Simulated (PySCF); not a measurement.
System: C$_{6}$H$_{13}$NSi (SMILES C#C[C@H](C)[SiH2]NCC).

Input

```
{"job": {"kind": "nmr", "xc": "PBE0", "basis": "pcSseg-1"}, "charge": 0, "multiplicity": 1}
C     -1.640477     1.331907     2.252801
C     -1.724170     1.015255     1.100410
C     -1.807221     0.606204    -0.281046
C     -3.073935    -0.211518    -0.520419
Si    -0.244971    -0.382542    -0.769170
N      1.063735     0.651147    -0.375094
C      2.441817     0.299653    -0.615472
C      3.041868    -0.575270     0.482046
H     -1.580416     1.621777     3.259261
H     -1.857943     1.513758    -0.892223
H     -3.964210     0.365563    -0.271167
H     -3.069690    -1.110703     0.091812
H     -3.135480    -0.509659    -1.564700
H     -0.205026    -0.589185    -2.221397
H     -0.289068    -1.698336    -0.104983
H      0.963871     1.229077     0.447782
H      3.031381     1.218464    -0.711223
H      2.481201    -0.232022    -1.567647
H      2.484205    -1.504799     0.559076
H      4.081152    -0.803342     0.259870
H      2.994456    -0.063783     1.441009
```

Command:

```sh
OMP_NUM_THREADS=1 python probes_run.py task.json out
```

Geometry: GFN2-xTB.

Level of theory: PBE0/pcSseg-1, SCF density, gas phase, non-relativistic (PySCF 2.14.0).

Q: What can the converged electron density and electron localisation function tell about the bonding?

A: C–N (1.44 Å): the density is about 1.9 e/Å³ at the midpoint; the ELF peaks at about 0.95 between the atoms (a shared electron pair).
Si–N (1.71 Å): ρ at the midpoint is about 1.1 e/Å³; the ELF peaks at about 0.90 between the atoms; a shared but strongly polarised pair.
C–Si (1.91 Å): ρ is about 0.91 e/Å³ halfway; the ELF peaks at about 0.95 between the atoms, as expected for a covalent bond.

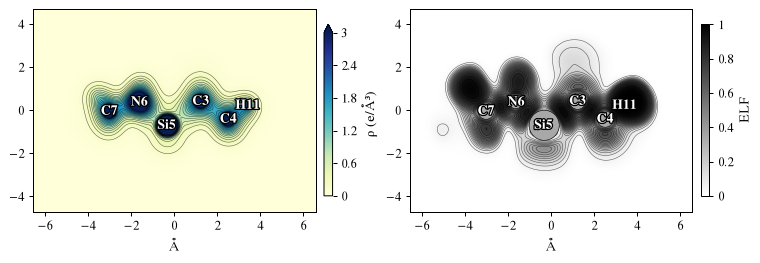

Computed electron density and electron localisation function on the plane of atoms C3, Si5 and N6, in this order. Grey discs cover the atomic cores in the ELF map. 

Cost: the PBE0/pcSseg-1 NMR shielding run behind this (21 atoms in its input) took 84 s (wall time) on one thread of Arm Neoverse N1, with a peak memory of 1 GiB. The host was shared with other jobs.
